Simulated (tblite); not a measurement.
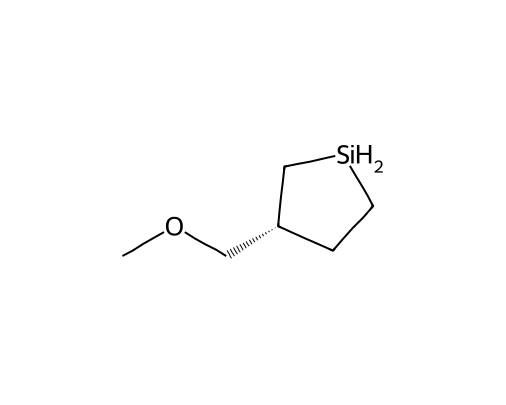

Simulated data, not a measurement (program: tblite).

Skeletal drawing of a molecule.

**Write the SMILES.**

COC[C@H]1CC[SiH2]C1

**What is the molecular formula?**

C6H14OSi.

**An optimisation with GFN2-xTB gave a structure of which point group?**

C1.

Time and hardware: the GFN2-xTB harmonic vibrations run behind this (22 atoms in its input) took 1.6 s of wall time on one thread of Arm Neoverse N1, with a peak memory of 0.18 GiB. The host was shared with other jobs, which can slow a run.
